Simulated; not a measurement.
# CH$_{5}$OSi (charge +1): molecular dynamics (part 1 of 5)

System: CH$_{5}$OSi, charge +1.
Method: RKS B3LYP/def2-SVPD.

It belongs to a series of runs on one base structure; here: dynamics from the highest image of the converged band. Figures and captions count atoms from 1; the log counts them from 0 in places.

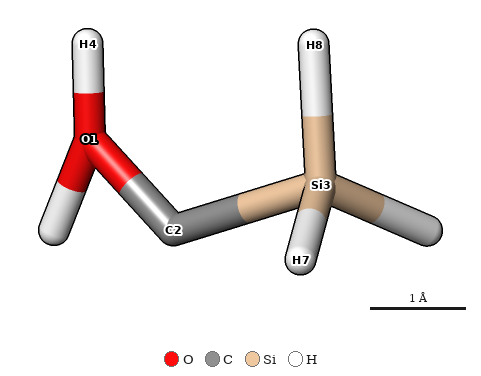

*The starting structure (stick view, seen at a tilt; atoms are numbered from 1 in the order of the input).*

Bond lengths as drawn: C–O 1.37 Å, C–Si 1.94 Å, H–O 1.01 to 1.10 Å and H–Si 1.48 to 1.49 Å.

## The input
```yaml
crystal:
  periodic: [false, false, false]
  atoms:
    - { symbol: O, position_ang: [-1.005523, 0.372511, -1.243958] }
    - { symbol: C, position_ang: [0.112645, 0.721374, -0.532434] }
    - { symbol: Si, position_ang: [0.70378, -0.362293, 0.961301] }
    - { symbol: H, position_ang: [-1.652612, -0.395111, -1.159164] }
    - { symbol: H, position_ang: [-0.613963, 1.291904, -1.700482] }
    - { symbol: H, position_ang: [0.662271, 0.606007, 2.084092] }
    - { symbol: H, position_ang: [2.06999, -0.755951, 0.538785] }
    - { symbol: H, position_ang: [-0.276597, -1.478441, 1.051851] }
total_charge: 1
basis:
  gaussian: { orbitals: def2-SVPD }
hamiltonian:
  xc: b3lyp
md:
  timestep: 0.5
  n_steps: 200
  ensemble: nve
  temperature: 300.0
  initial_velocities: maxwell_boltzmann
  seed: 4329
```

Run on 2 threads of Arm Neoverse V1, 24 GiB of memory available, shared host.

Launch command:
```bash
dft run input.yaml --threads 2 --pin off --max-ram 3072MiB --backend cpu --events-out ev --progress --plain --runs-dir out
```

## Output
```
Engine: dft, aarch64-unknown-linux-gnu
Functional definition: B3LYP
  parameter a0 = 0.2
  parameter ax = 0.72
  parameter ac = 0.81
  exchange = (1 - a0 - ax)*slater_x + ax*b88_x + a0*exact_x
  correlation = (1 - ac)*vwn_rpa_c + ac*lyp_c
911 factors; their error is unknown
mean field evaluation 1: about -11017.4455 eV, gradient 6.5e1 eV
mean field evaluation 2: about -11003.3252 eV, gradient 1.1e2 eV
mean field evaluation 4: about -11025.2508 eV, gradient 7.8e0 eV
mean field evaluation 8: about -11025.4129 eV, gradient 3.4e-2 eV
mean field evaluation 16: about -11025.4540 eV, gradient 5.6e-5 eV
mean field -11025.45397922 eV, -405.1779604154 hartree, gradient 5.6e-5 eV, S^2 0.000000; 0 other end points of the search recorded, 0 dependent functions left out
the calculation of the forces begins
reference -11025.45423716 eV, -405.1779698945 hartree; 16, 16 occupied and 91, 91 virtual orbitals, 911 factors
md step     0: t =     0.00 fs  T =   300.0 K  F+E_penalty+E_count = -11025.45397922 eV  E_kin = 0.232668 eV  conserved = -11025.22131123 eV  (29 SCF iters)
these checks for a lower state are left out or cut short: starts, cluster_reference, orbital_swaps, neighbouring_geometries, increment
911 factors; their error is unknown
mean field -11025.44857359 eV, -405.1777617620 hartree, gradient 1.3e-5 eV, S^2 0.000000; 0 other end points of the search recorded, 0 dependent functions left out
the calculation of the forces begins
reference -11025.44883153 eV, -405.1777712410 hartree; 16, 16 occupied and 91, 91 virtual orbitals, 911 factors
md step     1: t =     0.50 fs  T =   293.1 K  F+E_penalty+E_count = -11025.44857359 eV  E_kin = 0.227319 eV  conserved = -11025.22125500 eV  (35 SCF iters)
[... from here on the SCF iterations and repeated set-up lines of each step are left out, up to the last step ...]
md step     2: t =     1.00 fs  T =   273.9 K  F+E_penalty+E_count = -11025.43345198 eV  E_kin = 0.212401 eV  conserved = -11025.22105121 eV  (35 SCF iters)
md step     3: t =     1.50 fs  T =   246.5 K  F+E_penalty+E_count = -11025.41192736 eV  E_kin = 0.191186 eV  conserved = -11025.22074087 eV  (35 SCF iters)
md step     4: t =     2.00 fs  T =   217.4 K  F+E_penalty+E_count = -11025.38898511 eV  E_kin = 0.168601 eV  conserved = -11025.22038452 eV  (34 SCF iters)
md step     5: t =     2.50 fs  T =   193.7 K  F+E_penalty+E_count = -11025.37031298 eV  E_kin = 0.150259 eV  conserved = -11025.22005380 eV  (35 SCF iters)
md step     6: t =     3.00 fs  T =   182.3 K  F+E_penalty+E_count = -11025.36116956 eV  E_kin = 0.141352 eV  conserved = -11025.21981748 eV  (34 SCF iters)
md step     7: t =     3.50 fs  T =   187.7 K  F+E_penalty+E_count = -11025.36531417 eV  E_kin = 0.145590 eV  conserved = -11025.21972422 eV  (34 SCF iters)
md step     8: t =     4.00 fs  T =   212.1 K  F+E_penalty+E_count = -11025.38426772 eV  E_kin = 0.164480 eV  conserved = -11025.21978730 eV  (34 SCF iters)
md step     9: t =     4.50 fs  T =   254.2 K  F+E_penalty+E_count = -11025.41713114 eV  E_kin = 0.197151 eV  conserved = -11025.21997987 eV  (35 SCF iters)
md step    10: t =     5.00 fs  T =   310.5 K  F+E_penalty+E_count = -11025.46103283 eV  E_kin = 0.240789 eV  conserved = -11025.22024365 eV  (34 SCF iters)
md step    11: t =     5.50 fs  T =   375.9 K  F+E_penalty+E_count = -11025.51207303 eV  E_kin = 0.291566 eV  conserved = -11025.22050740 eV  (34 SCF iters)
md step    12: t =     6.00 fs  T =   445.8 K  F+E_penalty+E_count = -11025.56647932 eV  E_kin = 0.345772 eV  conserved = -11025.22070726 eV  (34 SCF iters)
md step    13: t =     6.50 fs  T =   516.8 K  F+E_penalty+E_count = -11025.62164761 eV  E_kin = 0.400846 eV  conserved = -11025.22080206 eV  (34 SCF iters)
md step    14: t =     7.00 fs  T =   588.0 K  F+E_penalty+E_count = -11025.67680154 eV  E_kin = 0.456019 eV  conserved = -11025.22078283 eV  (33 SCF iters)
md step    15: t =     7.50 fs  T =   660.7 K  F+E_penalty+E_count = -11025.73307387 eV  E_kin = 0.512386 eV  conserved = -11025.22068746 eV  (34 SCF iters)
md step    16: t =     8.00 fs  T =   737.7 K  F+E_penalty+E_count = -11025.79278584 eV  E_kin = 0.572162 eV  conserved = -11025.22062341 eV  (34 SCF iters)
md step    17: t =     8.50 fs  T =   821.2 K  F+E_penalty+E_count = -11025.85768395 eV  E_kin = 0.636924 eV  conserved = -11025.22075945 eV  (31 SCF iters)
md step    18: t =     9.00 fs  T =   909.2 K  F+E_penalty+E_count = -11025.92638830 eV  E_kin = 0.705147 eV  conserved = -11025.22124100 eV  (33 SCF iters)
md step    19: t =     9.50 fs  T =   993.4 K  F+E_penalty+E_count = -11025.99245703 eV  E_kin = 0.770428 eV  conserved = -11025.22202933 eV  (32 SCF iters)
md step    20: t =    10.00 fs  T =  1060.3 K  F+E_penalty+E_count = -11026.04519013 eV  E_kin = 0.822341 eV  conserved = -11025.22284916 eV  (33 SCF iters)
md step    21: t =    10.50 fs  T =  1096.4 K  F+E_penalty+E_count = -11026.07368080 eV  E_kin = 0.850327 eV  conserved = -11025.22335406 eV  (33 SCF iters)
md step    22: t =    11.00 fs  T =  1093.9 K  F+E_penalty+E_count = -11026.07173082 eV  E_kin = 0.848371 eV  conserved = -11025.22335951 eV  (32 SCF iters)
md step    23: t =    11.50 fs  T =  1054.1 K  F+E_penalty+E_count = -11026.04043393 eV  E_kin = 0.817513 eV  conserved = -11025.22292073 eV  (33 SCF iters)
md step    24: t =    12.00 fs  T =   986.5 K  F+E_penalty+E_count = -11025.98735314 eV  E_kin = 0.765117 eV  conserved = -11025.22223655 eV  (33 SCF iters)
md step    25: t =    12.50 fs  T =   905.3 K  F+E_penalty+E_count = -11025.92359459 eV  E_kin = 0.702076 eV  conserved = -11025.22151882 eV  (33 SCF iters)
md step    26: t =    13.00 fs  T =   824.9 K  F+E_penalty+E_count = -11025.86064268 eV  E_kin = 0.639724 eV  conserved = -11025.22091879 eV  (33 SCF iters)
md step    27: t =    13.50 fs  T =   757.6 K  F+E_penalty+E_count = -11025.80805665 eV  E_kin = 0.587541 eV  conserved = -11025.22051516 eV  (33 SCF iters)
md step    28: t =    14.00 fs  T =   711.6 K  F+E_penalty+E_count = -11025.77223525 eV  E_kin = 0.551902 eV  conserved = -11025.22033353 eV  (33 SCF iters)
md step    29: t =    14.50 fs  T =   690.6 K  F+E_penalty+E_count = -11025.75599050 eV  E_kin = 0.535620 eV  conserved = -11025.22037043 eV  (33 SCF iters)
md step    30: t =    15.00 fs  T =   693.7 K  F+E_penalty+E_count = -11025.75858976 eV  E_kin = 0.537976 eV  conserved = -11025.22061337 eV  (33 SCF iters)
md step    31: t =    15.50 fs  T =   715.6 K  F+E_penalty+E_count = -11025.77600703 eV  E_kin = 0.554965 eV  conserved = -11025.22104218 eV  (33 SCF iters)
md step    32: t =    16.00 fs  T =   747.5 K  F+E_penalty+E_count = -11025.80133249 eV  E_kin = 0.579712 eV  conserved = -11025.22162028 eV  (34 SCF iters)
md step    33: t =    16.50 fs  T =   777.9 K  F+E_penalty+E_count = -11025.82554098 eV  E_kin = 0.603285 eV  conserved = -11025.22225578 eV  (33 SCF iters)
md step    34: t =    17.00 fs  T =   794.9 K  F+E_penalty+E_count = -11025.83920008 eV  E_kin = 0.616455 eV  conserved = -11025.22274477 eV  (33 SCF iters)
md step    35: t =    17.50 fs  T =   790.5 K  F+E_penalty+E_count = -11025.83584152 eV  E_kin = 0.613076 eV  conserved = -11025.22276530 eV  (34 SCF iters)
md step    36: t =    18.00 fs  T =   766.8 K  F+E_penalty+E_count = -11025.81676489 eV  E_kin = 0.594699 eV  conserved = -11025.22206555 eV  (31 SCF iters)
md step    37: t =    18.50 fs  T =   739.2 K  F+E_penalty+E_count = -11025.79416238 eV  E_kin = 0.573291 eV  conserved = -11025.22087132 eV  (34 SCF iters)
md step    38: t =    19.00 fs  T =   730.8 K  F+E_penalty+E_count = -11025.78682988 eV  E_kin = 0.566772 eV  conserved = -11025.22005741 eV  (32 SCF iters)
md step    39: t =    19.50 fs  T =   756.2 K  F+E_penalty+E_count = -11025.80696496 eV  E_kin = 0.586511 eV  conserved = -11025.22045426 eV  (32 SCF iters)
md step    40: t =    20.00 fs  T =   807.8 K  F+E_penalty+E_count = -11025.84837264 eV  E_kin = 0.626507 eV  conserved = -11025.22186600 eV  (33 SCF iters)
md step    41: t =    20.50 fs  T =   858.9 K  F+E_penalty+E_count = -11025.88935179 eV  E_kin = 0.666109 eV  conserved = -11025.22324246 eV  (32 SCF iters)
md step    42: t =    21.00 fs  T =   882.0 K  F+E_penalty+E_count = -11025.90784357 eV  E_kin = 0.684068 eV  conserved = -11025.22377546 eV  (33 SCF iters)
md step    43: t =    21.50 fs  T =   864.3 K  F+E_penalty+E_count = -11025.89378048 eV  E_kin = 0.670355 eV  conserved = -11025.22342539 eV  (34 SCF iters)
md step    44: t =    22.00 fs  T =   809.7 K  F+E_penalty+E_count = -11025.85058110 eV  E_kin = 0.627984 eV  conserved = -11025.22259692 eV  (34 SCF iters)
md step    45: t =    22.50 fs  T =   732.3 K  F+E_penalty+E_count = -11025.78965729 eV  E_kin = 0.567969 eV  conserved = -11025.22168850 eV  (34 SCF iters)
md step    46: t =    23.00 fs  T =   649.2 K  F+E_penalty+E_count = -11025.72442184 eV  E_kin = 0.503507 eV  conserved = -11025.22091514 eV  (34 SCF iters)
md step    47: t =    23.50 fs  T =   575.6 K  F+E_penalty+E_count = -11025.66677433 eV  E_kin = 0.446444 eV  conserved = -11025.22033076 eV  (34 SCF iters)
md step    48: t =    24.00 fs  T =   523.5 K  F+E_penalty+E_count = -11025.62594875 eV  E_kin = 0.406026 eV  conserved = -11025.21992320 eV  (34 SCF iters)
md step    49: t =    24.50 fs  T =   501.3 K  F+E_penalty+E_count = -11025.60845717 eV  E_kin = 0.388767 eV  conserved = -11025.21968990 eV  (33 SCF iters)
md step    50: t =    25.00 fs  T =   513.5 K  F+E_penalty+E_count = -11025.61795917 eV  E_kin = 0.398273 eV  conserved = -11025.21968613 eV  (34 SCF iters)
md step    51: t =    25.50 fs  T =   560.1 K  F+E_penalty+E_count = -11025.65437714 eV  E_kin = 0.434360 eV  conserved = -11025.22001735 eV  (33 SCF iters)
md step    52: t =    26.00 fs  T =   633.9 K  F+E_penalty+E_count = -11025.71239724 eV  E_kin = 0.491628 eV  conserved = -11025.22076918 eV  (33 SCF iters)
md step    53: t =    26.50 fs  T =   720.3 K  F+E_penalty+E_count = -11025.78048208 eV  E_kin = 0.558607 eV  conserved = -11025.22187487 eV  (33 SCF iters)
md step    54: t =    27.00 fs  T =   798.6 K  F+E_penalty+E_count = -11025.84236708 eV  E_kin = 0.619388 eV  conserved = -11025.22297931 eV  (33 SCF iters)
md step    55: t =    27.50 fs  T =   850.3 K  F+E_penalty+E_count = -11025.88287265 eV  E_kin = 0.659430 eV  conserved = -11025.22344256 eV  (30 SCF iters)
md step    56: t =    28.00 fs  T =   870.0 K  F+E_penalty+E_count = -11025.89744830 eV  E_kin = 0.674726 eV  conserved = -11025.22272233 eV  (32 SCF iters)
md step    57: t =    28.50 fs  T =   874.4 K  F+E_penalty+E_count = -11025.89927242 eV  E_kin = 0.678139 eV  conserved = -11025.22113311 eV  (33 SCF iters)
md step    58: t =    29.00 fs  T =   893.8 K  F+E_penalty+E_count = -11025.91328862 eV  E_kin = 0.693188 eV  conserved = -11025.22010105 eV  (33 SCF iters)
md step    59: t =    29.50 fs  T =   946.8 K  F+E_penalty+E_count = -11025.95512010 eV  E_kin = 0.734268 eV  conserved = -11025.22085244 eV  (32 SCF iters)
md step    60: t =    30.00 fs  T =  1019.8 K  F+E_penalty+E_count = -11026.01380703 eV  E_kin = 0.790937 eV  conserved = -11025.22287006 eV  (32 SCF iters)
md step    61: t =    30.50 fs  T =  1076.0 K  F+E_penalty+E_count = -11026.05903809 eV  E_kin = 0.834516 eV  conserved = -11025.22452212 eV  (32 SCF iters)
md step    62: t =    31.00 fs  T =  1082.7 K  F+E_penalty+E_count = -11026.06453353 eV  E_kin = 0.839691 eV  conserved = -11025.22484240 eV  (33 SCF iters)
md step    63: t =    31.50 fs  T =  1030.5 K  F+E_penalty+E_count = -11026.02318240 eV  E_kin = 0.799178 eV  conserved = -11025.22400443 eV  (33 SCF iters)
md step    64: t =    32.00 fs  T =   932.4 K  F+E_penalty+E_count = -11025.94580312 eV  E_kin = 0.723148 eV  conserved = -11025.22265511 eV  (33 SCF iters)
md step    65: t =    32.50 fs  T =   813.1 K  F+E_penalty+E_count = -11025.85197394 eV  E_kin = 0.630636 eV  conserved = -11025.22133758 eV  (33 SCF iters)
md step    66: t =    33.00 fs  T =   697.9 K  F+E_penalty+E_count = -11025.76158201 eV  E_kin = 0.541233 eV  conserved = -11025.22034889 eV  (33 SCF iters)
md step    67: t =    33.50 fs  T =   606.1 K  F+E_penalty+E_count = -11025.68983531 eV  E_kin = 0.470030 eV  conserved = -11025.21980541 eV  (33 SCF iters)
md step    68: t =    34.00 fs  T =   548.5 K  F+E_penalty+E_count = -11025.64512476 eV  E_kin = 0.425400 eV  conserved = -11025.21972445 eV  (34 SCF iters)
md step    69: t =    34.50 fs  T =   526.7 K  F+E_penalty+E_count = -11025.62857675 eV  E_kin = 0.408503 eV  conserved = -11025.22007362 eV  (34 SCF iters)
md step    70: t =    35.00 fs  T =   533.5 K  F+E_penalty+E_count = -11025.63455509 eV  E_kin = 0.413771 eV  conserved = -11025.22078448 eV  (33 SCF iters)
md step    71: t =    35.50 fs  T =   554.6 K  F+E_penalty+E_count = -11025.65189475 eV  E_kin = 0.430162 eV  conserved = -11025.22173268 eV  (34 SCF iters)
md step    72: t =    36.00 fs  T =   571.8 K  F+E_penalty+E_count = -11025.66615411 eV  E_kin = 0.443470 eV  conserved = -11025.22268380 eV  (35 SCF iters)
md step    73: t =    36.50 fs  T =   567.8 K  F+E_penalty+E_count = -11025.66363069 eV  E_kin = 0.440394 eV  conserved = -11025.22323657 eV  (34 SCF iters)
md step    74: t =    37.00 fs  T =   534.9 K  F+E_penalty+E_count = -11025.63774639 eV  E_kin = 0.414865 eV  conserved = -11025.22288127 eV  (32 SCF iters)
md step    75: t =    37.50 fs  T =   483.5 K  F+E_penalty+E_count = -11025.59639416 eV  E_kin = 0.375010 eV  conserved = -11025.22138465 eV  (35 SCF iters)
md step    76: t =    38.00 fs  T =   444.6 K  F+E_penalty+E_count = -11025.56424867 eV  E_kin = 0.344842 eV  conserved = -11025.21940682 eV  (34 SCF iters)
md step    77: t =    38.50 fs  T =   455.5 K  F+E_penalty+E_count = -11025.57174408 eV  E_kin = 0.353271 eV  conserved = -11025.21847310 eV  (35 SCF iters)
md step    78: t =    39.00 fs  T =   532.6 K  F+E_penalty+E_count = -11025.63264475 eV  E_kin = 0.413075 eV  conserved = -11025.21956984 eV  (36 SCF iters)
md step    79: t =    39.50 fs  T =   655.5 K  F+E_penalty+E_count = -11025.73030901 eV  E_kin = 0.508418 eV  conserved = -11025.22189092 eV  (35 SCF iters)
md step    80: t =    40.00 fs  T =   780.7 K  F+E_penalty+E_count = -11025.82921077 eV  E_kin = 0.605468 eV  conserved = -11025.22374302 eV  (36 SCF iters)
md step    81: t =    40.50 fs  T =   870.7 K  F+E_penalty+E_count = -11025.89951172 eV  E_kin = 0.675271 eV  conserved = -11025.22424042 eV  (34 SCF iters)
md step    82: t =    41.00 fs  T =   912.3 K  F+E_penalty+E_count = -11025.93114905 eV  E_kin = 0.707526 eV  conserved = -11025.22362276 eV  (34 SCF iters)
md step    83: t =    41.50 fs  T =   914.2 K  F+E_penalty+E_count = -11025.93157867 eV  E_kin = 0.709034 eV  conserved = -11025.22254482 eV  (34 SCF iters)
md step    84: t =    42.00 fs  T =   896.0 K  F+E_penalty+E_count = -11025.91640044 eV  E_kin = 0.694880 eV  conserved = -11025.22152015 eV  (34 SCF iters)
md step    85: t =    42.50 fs  T =   877.4 K  F+E_penalty+E_count = -11025.90127400 eV  E_kin = 0.680469 eV  conserved = -11025.22080486 eV  (34 SCF iters)
md step    86: t =    43.00 fs  T =   872.9 K  F+E_penalty+E_count = -11025.89748827 eV  E_kin = 0.677006 eV  conserved = -11025.22048269 eV  (34 SCF iters)
md step    87: t =    43.50 fs  T =   889.3 K  F+E_penalty+E_count = -11025.91026692 eV  E_kin = 0.689707 eV  conserved = -11025.22056040 eV  (34 SCF iters)
md step    88: t =    44.00 fs  T =   925.1 K  F+E_penalty+E_count = -11025.93845296 eV  E_kin = 0.717434 eV  conserved = -11025.22101860 eV  (34 SCF iters)
md step    89: t =    44.50 fs  T =   970.9 K  F+E_penalty+E_count = -11025.97480851 eV  E_kin = 0.752996 eV  conserved = -11025.22181230 eV  (33 SCF iters)
md step    90: t =    45.00 fs  T =  1011.0 K  F+E_penalty+E_count = -11026.00691321 eV  E_kin = 0.784088 eV  conserved = -11025.22282505 eV  (33 SCF iters)
md step    91: t =    45.50 fs  T =  1025.8 K  F+E_penalty+E_count = -11026.01935234 eV  E_kin = 0.795571 eV  conserved = -11025.22378149 eV  (35 SCF iters)
md step    92: t =    46.00 fs  T =   998.2 K  F+E_penalty+E_count = -11025.99836098 eV  E_kin = 0.774165 eV  conserved = -11025.22419583 eV  (35 SCF iters)
md step    93: t =    46.50 fs  T =   922.9 K  F+E_penalty+E_count = -11025.93933921 eV  E_kin = 0.715801 eV  conserved = -11025.22353833 eV  (30 SCF iters)
md step    94: t =    47.00 fs  T =   815.5 K  F+E_penalty+E_count = -11025.85422259 eV  E_kin = 0.632443 eV  conserved = -11025.22177935 eV  (35 SCF iters)
md step    95: t =    47.50 fs  T =   710.3 K  F+E_penalty+E_count = -11025.77075902 eV  E_kin = 0.550881 eV  conserved = -11025.21987829 eV  (34 SCF iters)
md step    96: t =    48.00 fs  T =   642.9 K  F+E_penalty+E_count = -11025.71779264 eV  E_kin = 0.498603 eV  conserved = -11025.21918985 eV  (35 SCF iters)
md step    97: t =    48.50 fs  T =   626.5 K  F+E_penalty+E_count = -11025.70593793 eV  E_kin = 0.485927 eV  conserved = -11025.22001121 eV  (35 SCF iters)
md step    98: t =    49.00 fs  T =   647.2 K  F+E_penalty+E_count = -11025.72329394 eV  E_kin = 0.501928 eV  conserved = -11025.22136634 eV  (35 SCF iters)
md step    99: t =    49.50 fs  T =   679.1 K  F+E_penalty+E_count = -11025.74900143 eV  E_kin = 0.526690 eV  conserved = -11025.22231166 eV  (35 SCF iters)
md step   100: t =    50.00 fs  T =   702.2 K  F+E_penalty+E_count = -11025.76727561 eV  E_kin = 0.544611 eV  conserved = -11025.22266449 eV  (35 SCF iters)
md step   101: t =    50.50 fs  T =   707.3 K  F+E_penalty+E_count = -11025.77114275 eV  E_kin = 0.548529 eV  conserved = -11025.22261397 eV  (35 SCF iters)
md step   102: t =    51.00 fs  T =   693.6 K  F+E_penalty+E_count = -11025.76023377 eV  E_kin = 0.537927 eV  conserved = -11025.22230647 eV  (34 SCF iters)
md step   103: t =    51.50 fs  T =   666.3 K  F+E_penalty+E_count = -11025.73855484 eV  E_kin = 0.516728 eV  conserved = -11025.22182722 eV  (35 SCF iters)
md step   104: t =    52.00 fs  T =   634.0 K  F+E_penalty+E_count = -11025.71300671 eV  E_kin = 0.491722 eV  conserved = -11025.22128507 eV  (34 SCF iters)
md step   105: t =    52.50 fs  T =   607.0 K  F+E_penalty+E_count = -11025.69161028 eV  E_kin = 0.470793 eV  conserved = -11025.22081776 eV  (35 SCF iters)
md step   106: t =    53.00 fs  T =   594.1 K  F+E_penalty+E_count = -11025.68133536 eV  E_kin = 0.460785 eV  conserved = -11025.22055037 eV  (34 SCF iters)
md step   107: t =    53.50 fs  T =   600.2 K  F+E_penalty+E_count = -11025.68610030 eV  E_kin = 0.465530 eV  conserved = -11025.22057063 eV  (35 SCF iters)
md step   108: t =    54.00 fs  T =   624.6 K  F+E_penalty+E_count = -11025.70537124 eV  E_kin = 0.484451 eV  conserved = -11025.22092054 eV  (35 SCF iters)
md step   109: t =    54.50 fs  T =   660.2 K  F+E_penalty+E_count = -11025.73358061 eV  E_kin = 0.512008 eV  conserved = -11025.22157291 eV  (35 SCF iters)
md step   110: t =    55.00 fs  T =   694.1 K  F+E_penalty+E_count = -11025.76073157 eV  E_kin = 0.538346 eV  conserved = -11025.22238521 eV  (35 SCF iters)
md step   111: t =    55.50 fs  T =   711.6 K  F+E_penalty+E_count = -11025.77489197 eV  E_kin = 0.551851 eV  conserved = -11025.22304106 eV  (31 SCF iters)
md step   112: t =    56.00 fs  T =   701.7 K  F+E_penalty+E_count = -11025.76726606 eV  E_kin = 0.544182 eV  conserved = -11025.22308446 eV  (34 SCF iters)
md step   113: t =    56.50 fs  T =   666.3 K  F+E_penalty+E_count = -11025.73896683 eV  E_kin = 0.516765 eV  conserved = -11025.22220157 eV  (34 SCF iters)
```

The B3LYP/def2-SVPD dynamics run behind this (8 atoms in its input) needed 6.3 min (wall time) on 2 threads of Arm Neoverse V1. The machine was shared, and the program was a development build.
